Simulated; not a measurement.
# The band structure of 1T-CaCl₂ 6 layers

1T-CaCl₂ 6 layers, a = 4.077 Å in the plane. The bands below were computed with PBE (a plane-wave cutoff of 420 eV and 12 × 12 × 1 k-points). Zero is the top of the valence band.

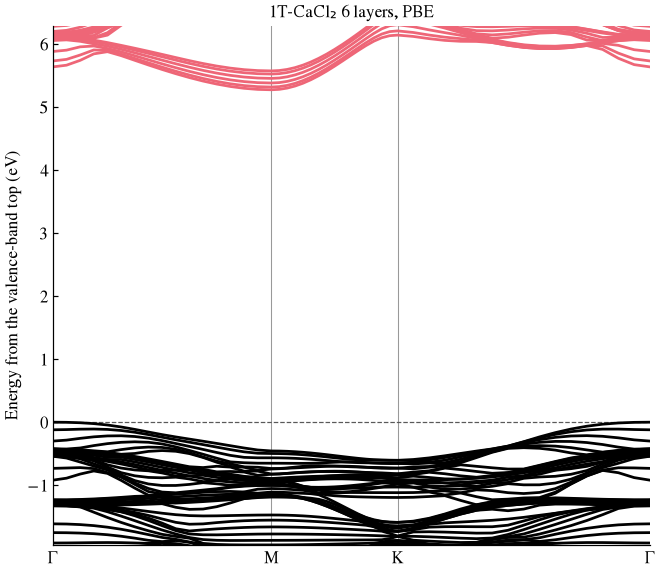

Along this path the valence-band top lies at Γ and the conduction-band bottom at M. That makes an indirect gap of 5.27 eV. Vertical transitions start at 5.64 eV, at Γ. PBE as a rule gives too small a gap, so the measured one is probably larger.

| point | highest filled (eV) | lowest empty (eV) | difference (eV) |
| --- | --- | --- | --- |
| Γ | 0.00 | 5.64 | 5.64 |
| M | −0.46 | 5.27 | 5.73 |
| K | −0.61 | 6.14 | 6.75 |

Run time: 2 min on 4 threads of Arm Neoverse V1, shared host (SCF, bands and DOS, PBE-D3(BJ), CaCl2, 18 atoms, k-mesh 12×12×1, cutoff 420 eV).
